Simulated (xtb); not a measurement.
# Frequency calculation of C2H8AsGa (part 1 of 2)

System: C2H8AsGa.
Method: GFN2-xTB (xtb 6.7.1).

The geometry was optimised with GFN2-xTB.

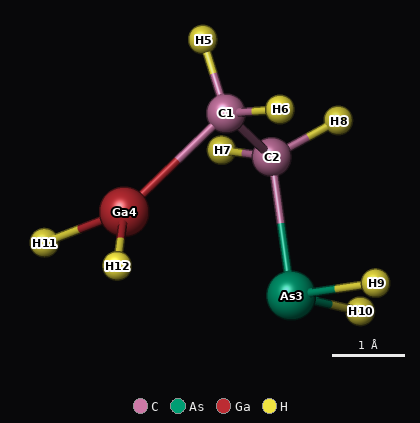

**Figure 1.** The input geometry (ball-and-stick view, seen at a tilt; atoms are numbered from 1 in the order of the input). Sticks mark near contacts.

### The input (coord)
```
$coord
     -1.931621352809      1.008282271055     -0.598892003416  c
      0.910262176971      1.410113634196     -1.048476745726  c
      2.792958520413     -0.602463585792      1.468222712528  as
     -2.181008509476     -2.785626383050     -0.014399713070  ga
     -3.028645162676      1.830577696925     -2.155912946541  h
     -2.512749930654      2.011613459664      1.128449955320  h
      1.419618956603      0.673838541519     -2.920628417393  h
      1.438459526065      3.413733552353     -1.006808284678  h
      2.242859245535      1.132834119929      3.653502003045  h
      5.305595067499      0.720382495969      1.113823475116  h
     -1.144909469866     -4.721348441549     -2.043209680468  h
     -3.310800170344     -4.091918463958      2.424310748021  h
$end
```

### File .CHRG
```
0
```

### File .UHF
```
0
```

### File xcontrol
```
$symmetry
   desy=0.05
$end
```

Command:
```bash
xtb coord --hess --gfn2 --input xcontrol | tee out.txt
```

### What the program printed
```
* xtb version 6.7.1
   ID    Z sym.   atoms
    1    6 c      1, 2
    2   33 as     3
    3   31 ga     4
    4    1 h      5-12

           -------------------------------------------------
          |                Calculation Setup                |
           -------------------------------------------------

          program call               : xtb coord --hess --gfn2 --input xcontrol
          coordinate file            : coord
          omp threads                :                     1

           -------------------------------------------------
          |                 G F N 2 - x T B                 |
           -------------------------------------------------

      * Hamiltonian:
        H0-scaling (s, p, d)           1.850000    2.230000    2.230000
        zeta-weighting                 0.500000
      * Dispersion:
        s8                             2.700000
        a1                             0.520000
        a2                             5.000000
        s9                             5.000000
      * Repulsion:
        kExp                           1.500000    1.000000
        rExp                           1.000000
      * Coulomb:
        alpha                          2.000000
        third order                    shell-resolved
        anisotropic                    true
        a3                             3.000000
        a5                             4.000000
        cn-shift                       1.200000
        cn-exp                         4.000000
        max-rad                        5.000000

          ...................................................
          :                      SETUP                      :
          :.................................................:
          :  # basis functions                  36          :
          :  # atomic orbitals                  34          :
          :  # shells                           18          :
          :  # electrons                        24          :
          :  max. iterations                   250          :
          :  Hamiltonian                  GFN2-xTB          :
          :  restarted?                      false          :
          :  GBSA solvation                  false          :
          :  PC potential                    false          :
          :  electronic temp.          300.0000000     K    :
          :  accuracy                    1.0000000          :
          :  -> integral cutoff          0.2500000E+02      :
          :  -> integral neglect         0.1000000E-07      :
          :  -> SCF convergence          0.1000000E-05 Eh   :
          :  -> wf. convergence          0.1000000E-03 e    :
          :  Broyden damping             0.4000000          :
          :  net charge                          0          :
          :  unpaired electrons                  0          :
          ...................................................

 iter      E             dE          RMSdq      gap      omega  full diag
   1    -11.8863461 -0.118863E+02  0.111E+01    4.43       0.0  T
   2    -11.9496671 -0.633210E-01  0.613E+00    5.02       1.0  T
   3    -11.9607885 -0.111214E-01  0.497E+00    4.54       1.0  T
   4    -11.9684285 -0.764008E-02  0.151E+00    4.64       1.0  T
   5    -11.9696735 -0.124492E-02  0.424E-01    4.73       1.0  T
   6    -11.9700589 -0.385461E-03  0.157E-01    4.72       1.0  T
   7    -11.9700607 -0.174440E-05  0.908E-02    4.72       1.0  T
   8    -11.9700644 -0.372801E-05  0.554E-02    4.72       1.0  T
   9    -11.9700693 -0.493062E-05  0.844E-03    4.72       3.4  T
  10    -11.9700694 -0.658434E-07  0.611E-03    4.72       4.7  T
  11    -11.9700694 -0.107343E-07  0.435E-03    4.72       6.6  T
  12    -11.9700694 -0.648048E-08  0.840E-04    4.72      34.4  T
  13    -11.9700694 -0.181863E-08  0.117E-04    4.72     246.9  T

   *** convergence criteria satisfied after 13 iterations ***

         #    Occupation            Energy/Eh            Energy/eV
      -------------------------------------------------------------
         1        2.0000           -0.6293339             -17.1250
       ...           ...                  ...                  ...
         6        2.0000           -0.4934278             -13.4269
         7        2.0000           -0.4679545             -12.7337
         8        2.0000           -0.4509090             -12.2699
         9        2.0000           -0.4354387             -11.8489
        10        2.0000           -0.4187376             -11.3944
        11        2.0000           -0.4147511             -11.2860
        12        2.0000           -0.3883919             -10.5687 (HOMO)
        13                         -0.2149575              -5.8493 (LUMO)
        14                         -0.2014256              -5.4811
        15                         -0.1815551              -4.9404
        16                         -0.0889889              -2.4215
        17                         -0.0787476              -2.1428
       ...                                ...                  ...
        34                          1.3615262              37.0490
      -------------------------------------------------------------
                  HL-Gap            0.1734344 Eh            4.7194 eV
             Fermi-level           -0.3016747 Eh           -8.2090 eV

 SCC (total)                   0 d,  0 h,  0 min,  0.022 sec
 SCC setup                      ...        0 min,  0.000 sec (  0.929%)
 Dispersion                     ...        0 min,  0.000 sec (  0.670%)
 classical contributions        ...        0 min,  0.000 sec (  0.182%)
 integral evaluation            ...        0 min,  0.003 sec ( 14.500%)
 iterations                     ...        0 min,  0.012 sec ( 53.212%)
 molecular gradient             ...        0 min,  0.006 sec ( 29.366%)
 printout                       ...        0 min,  0.000 sec (  1.020%)

         :::::::::::::::::::::::::::::::::::::::::::::::::::::
         ::                     SUMMARY                     ::
         :::::::::::::::::::::::::::::::::::::::::::::::::::::
         :: total energy             -11.867384056514 Eh    ::
         :: gradient norm              0.000054995775 Eh/a0 ::
         :: HOMO-LUMO gap              4.719391229679 eV    ::
         ::.................................................::
         :: SCC energy               -11.970057685486 Eh    ::
         :: -> isotropic ES            0.014401798816 Eh    ::
         :: -> anisotropic ES          0.002083492697 Eh    ::
         :: -> anisotropic XC          0.003682593830 Eh    ::
         :: -> dispersion             -0.008092400402 Eh    ::
         :: repulsion energy           0.102673628972 Eh    ::
         :: add. restraining           0.000000000000 Eh    ::
         :: total charge               0.000000000000 e     ::
         :::::::::::::::::::::::::::::::::::::::::::::::::::::

           -------------------------------------------------
          |                Numerical Hessian                |
           -------------------------------------------------
step length          :   0.00500
SCC accuracy         :   0.30000
Hessian scale factor :   1.00000
frozen atoms in %    :   0.00000    0
RMS gradient         :   0.00005
estimated CPU  time      0.02 min

writing file <hessian>.

 projected vibrational frequencies (cm⁻¹)
eigval :       -0.00    -0.00    -0.00    -0.00     0.00     0.00
eigval :       61.69    95.08   161.89   179.94   237.66   331.11
eigval :      428.32   508.23   549.72   630.01   661.64   698.52
eigval :      729.12   841.32   997.67  1000.79  1029.65  1091.50
eigval :     1208.57  1236.23  1441.99  1454.75  1533.40  1580.45
eigval :     1834.67  1899.07  2852.83  2877.43  2889.98  2897.77
           -------------------------------------------------
          |                Property Printout                |
           -------------------------------------------------

    * Orbital Energies and Occupations

         #    Occupation            Energy/Eh            Energy/eV
      -------------------------------------------------------------
         1        2.0000           -0.6293344             -17.1251
         2        2.0000           -0.6088375             -16.5673
         3        2.0000           -0.5706772             -15.5289
         4        2.0000           -0.5448095             -14.8250
         5        2.0000           -0.5043973             -13.7253
         6        2.0000           -0.4934282             -13.4269
         7        2.0000           -0.4679549             -12.7337
         8        2.0000           -0.4509092             -12.2699
         9        2.0000           -0.4354391             -11.8489
        10        2.0000           -0.4187380             -11.3944
        11        2.0000           -0.4147512             -11.2860
        12        2.0000           -0.3883922             -10.5687 (HOMO)
        13                         -0.2149578              -5.8493 (LUMO)
        14                         -0.2014260              -5.4811
        15                         -0.1815555              -4.9404
        16                         -0.0889891              -2.4215
        17                         -0.0787480              -2.1428
        18                         -0.0476757              -1.2973
        19                         -0.0148152              -0.4031
        20                          0.0225449               0.6135
        21                          0.0566574               1.5417
        22                          0.0909226               2.4741
        23                          0.1165069               3.1703
       ...                                ...                  ...
        34                          1.3615260              37.0490
      -------------------------------------------------------------
                  HL-Gap            0.1734345 Eh            4.7194 eV
             Fermi-level           -0.3016750 Eh           -8.2090 eV

     #   Z          covCN         q      C6AA      α(0)
     1   6 c        3.754    -0.123    22.922     6.827
     2   6 c        3.816    -0.080    22.017     6.678
     3  33 as       3.466     0.117   210.812    26.606
     4  31 ga       3.247     0.116   215.785    32.942
     5   1 h        0.924     0.039     2.465     2.455
     6   1 h        0.923     0.045     2.388     2.416
     7   1 h        0.925     0.047     2.359     2.402
     8   1 h        0.924     0.044     2.401     2.423
     9   1 h        0.971    -0.011     3.245     2.815
    10   1 h        0.970     0.001     3.029     2.720
    11   1 h        0.896    -0.101     5.594     3.701
    12   1 h        0.896    -0.094     5.368     3.625

 Mol. C6AA /au·bohr⁶  :       2762.256467
 Mol. C8AA /au·bohr⁸  :     144770.746343
 Mol. α(0) /au        :         95.612045
```

Time and hardware: the xtb run behind this (12 atoms in its input) took 0.95 s of wall time on one thread of Intel Xeon at 2.5 GHz (Skylake/Cascade Lake). The host was shared with other jobs, which can slow a run.
